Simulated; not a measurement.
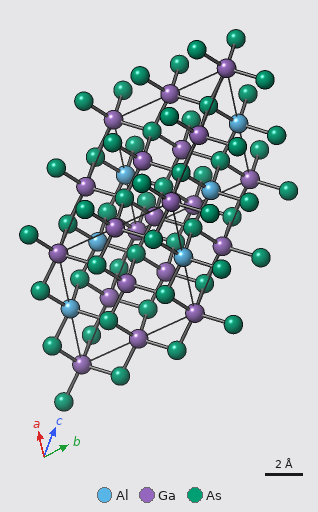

This is the input geometry for a relaxation of a crystal of AlGa3As4 (a generated structure, set up in P1) (coarse preliminary run). Style: ball-and-stick. Shown: the reduced cell, from a free direction. Lengths and directions refer to the drawn axes.

Case: elements placed on the zinc blende lattice at random, relaxed further on a centred mesh.

The calculation used an electronic-structure code, DFT PBE, scalar-relativistic, plane waves, PAW.

Input
```yaml
crystal:
  lattice:
    - [-5.7047277236, 5.7026021406, -0.0724631209]
    - [-5.7056565661, -0.0733919635, 5.7055169483]
    - [0.0720708824, 5.702209902, 5.7041958672]
  atoms:
    - { symbol: Al, position: [0.001337857, 0.001421192, 0.5009440009] }
    - { symbol: Al, position: [0.0014370082, 0.5013932342, 0.5008551626] }
    - { symbol: Ga, position: [0.0007657246, 0.9984541746, 0.0014921948] }
    - { symbol: Ga, position: [0.5011523598, 0.9993769093, 0.0008191717] }
    - { symbol: Ga, position: [0.0006016987, 0.4985700947, 0.0014869233] }
    - { symbol: Ga, position: [0.5012885517, 0.4992193024, 0.0007998834] }
    - { symbol: Ga, position: [0.5019606161, 0.9985115697, 0.5002704204] }
    - { symbol: Ga, position: [0.5019258376, 0.4985627117, 0.5002731122] }
    - { symbol: As, position: [0.8765169513, 0.8743143617, 0.376091492] }
    - { symbol: As, position: [0.3746762897, 0.8731568407, 0.375052746] }
    - { symbol: As, position: [0.8764923326, 0.3743520996, 0.3760650841] }
    - { symbol: As, position: [0.8753685802, 0.8731845493, 0.8743229062] }
    - { symbol: As, position: [0.3747905332, 0.3730868832, 0.3750218847] }
    - { symbol: As, position: [0.3753880135, 0.8734234111, 0.8749042798] }
    - { symbol: As, position: [0.87550248, 0.3730711127, 0.8742192654] }
    - { symbol: As, position: [0.3752175158, 0.3735689433, 0.8748904695] }
  symmetry: { detect: false }
basis:
  ecutwfc: 420
kpoints:
  mp_grid: { grid: [3, 3, 3] }
hamiltonian:
  xc: pbe
scf:
  occupations: { method: gaussian, width: 0.1 }
  lower_state_search: "off"
output:
  forces: true
  stress: true
  eigenvalues: true
relax:
  adjacent_minimum: "off"
  f_tol: 0.04
  max_steps: 25
  cell: { stress_tol: 0.3 }
```

Command:
```bash
dft run input.yaml --threads 4 --pin off --max-ram 9216MiB --backend cpu --events-out ev --progress --plain --runs-dir out
```

### Predict the outcome.

Over 2 accepted moves (3 points after the start) the energy falls by 29.3 meV per cell of the calculation. Largest force component: 0.02 eV/Å at the start, 0.021 eV/Å at the end. Pressure: 0.02 GPa at the start and −0.01 GPa at the end. At 1 point the geometry stayed and the basis and grid were re-selected for the new cell (energy shift of 0.1 meV per cell of the calculation at most each time). The largest moves relative to the cell, 0.018 Å, are those of Al1 and Al2. Al1 goes along [−1 −1 −2]. Largest moves by element: Al 0.018 Å, As 0.013 Å, Ga 0.007 Å. The drawn cell changes at constant volume: a 8.066 → 8.116 Å (+0.6 %), b 8.067 → 8.116 Å (+0.6 %), c 8.069 → 8.117 Å (+0.6 %), α 60.8° → 60.0°, β 60.8° → 60.0°, γ 60.8° → 60.0°. Some distances before and after: Ga3–As12 2.473 → 2.484 Å, Al1–As9 2.466 → 2.477 Å, Al1–As10 2.486 → 2.481 Å, Al1–As11 2.483 → 2.479 Å. The space group stays Cm (No. 8).

Final geometry:

```
CELL_PARAMETERS angstrom
-5.73973 5.73811 -0.00309
-5.73987 -0.00321 5.73989
0.00308 5.73811 5.73974
ATOMIC_POSITIONS crystal
Al 0.00067 0.00003 0.50026
Al 0.00071 0.50003 0.50023
Ga 0.00042 0.99843 0.00084
Ga 0.50093 0.99884 0.00054
Ga 0.00034 0.49848 0.00084
Ga 0.50099 0.49877 0.00054
Ga 0.50128 0.99846 0.49997
Ga 0.50127 0.49848 0.49997
As 0.87684 0.87388 0.37640
As 0.37486 0.87408 0.37585
As 0.87683 0.37389 0.37639
As 0.87624 0.87409 0.87445
As 0.37490 0.37406 0.37584
As 0.37594 0.87402 0.87549
As 0.87630 0.37404 0.87442
As 0.37588 0.37408 0.87549
```

After the run, drawn alike:

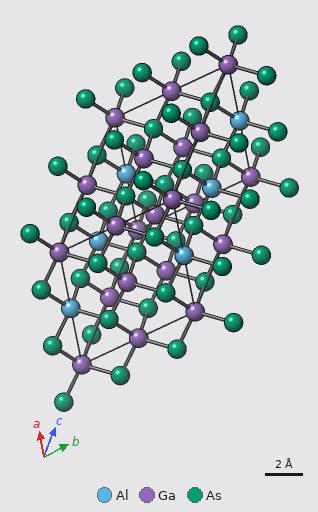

Cost: the PBE cell relaxation behind this (16 atoms in its input) took 1.9 min on 4 threads of Arm Neoverse V1, with a peak memory of 1.5 GiB. The host was shared with other jobs. The program was a development build.
